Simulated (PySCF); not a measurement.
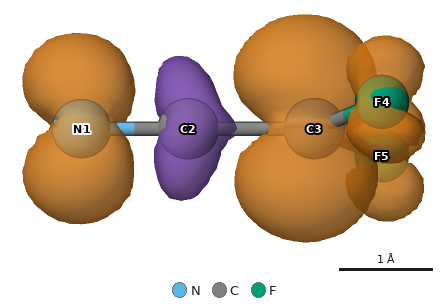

The picture shows: C$_{2}$F$_{2}$N (doublet). Isosurfaces of the spin density (α minus β) at +0.04 (orange) and −0.04 e/Å³ (purple), seen from one side.

Geometry: GFN2-xTB.

All numbers below come from PySCF, UKS B3LYP, pcH-1 on C F N, non-relativistic, mean-field spin-orbit, GIAO.

```xyz
5

N     2.0404   -0.0297    0.0733
C     0.8825   -0.0119    0.0283
C    -0.4824    0.0081   -0.0208
F    -1.2022    1.1131   -0.0142
F    -1.2296   -1.0768   -0.0837
```

Q: Which atoms carry the spin?

A: The unpaired spin (1 electron) lies mostly on C3 (about 0.5), N1 (about 0.3), F4 (about 0.1) and F5 (about 0.1), in electrons by Hirshfeld's partition.

The PySCF run behind this (5 atoms in its input) took 51 s on one thread of Intel Xeon at 2.5 GHz, with a peak memory of 0.44 GiB. The host was shared, so the time is rough.
